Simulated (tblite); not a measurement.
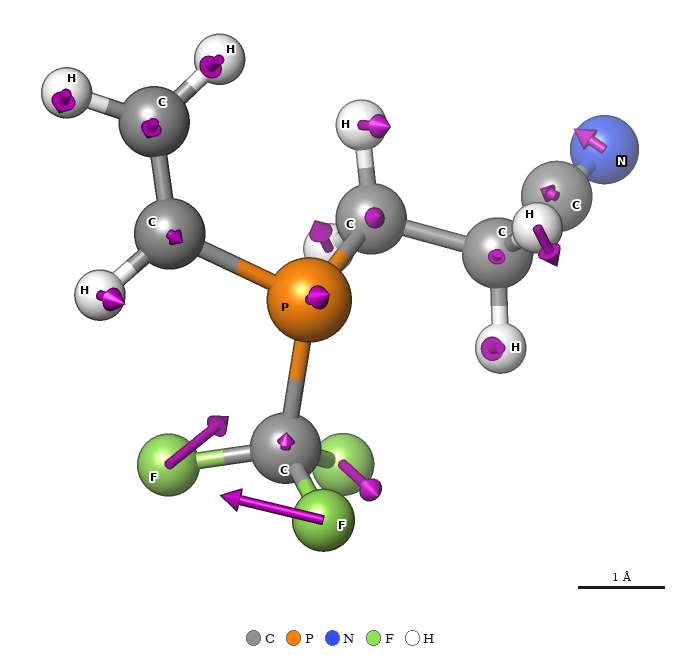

This is a relaxation of C6H7F3NP. The starting structure is drawn; purple arrows show the displacements, at their true length. The two geometries are superimposed by the best rigid fit.

Style: ball-and-stick. Shown at a tilt.

The calculation used GFN2-xTB geometry optimisation, gas phase (tblite). 

**Which element moves most?**

Fluorine: up to 1.25 Å, against 0.61 Å for hydrogen.

**Describe the change and its energy.**

An F atom moves most after the best rigid fit: 1.25 Å. Largest moves by element: F 1.25 Å, H 0.61 Å, N 0.45 Å, P 0.44 Å, C 0.31 Å. Among the contacts that change: C–F 1.401 → 1.343 Å, C–P 1.854 → 1.896 Å, C–F 1.380 → 1.342 Å, C–H 1.104 → 1.078 Å. Among the angles between lasting bonds that change: C–P–C 109.1° → 93.4°, C–P–C 105.8° → 97.0°, P–C–C 104.7° → 111.7°. Among other motions, groups turn about C–P by about 55°. The energy falls by 0.834 eV in 169 geometry steps.
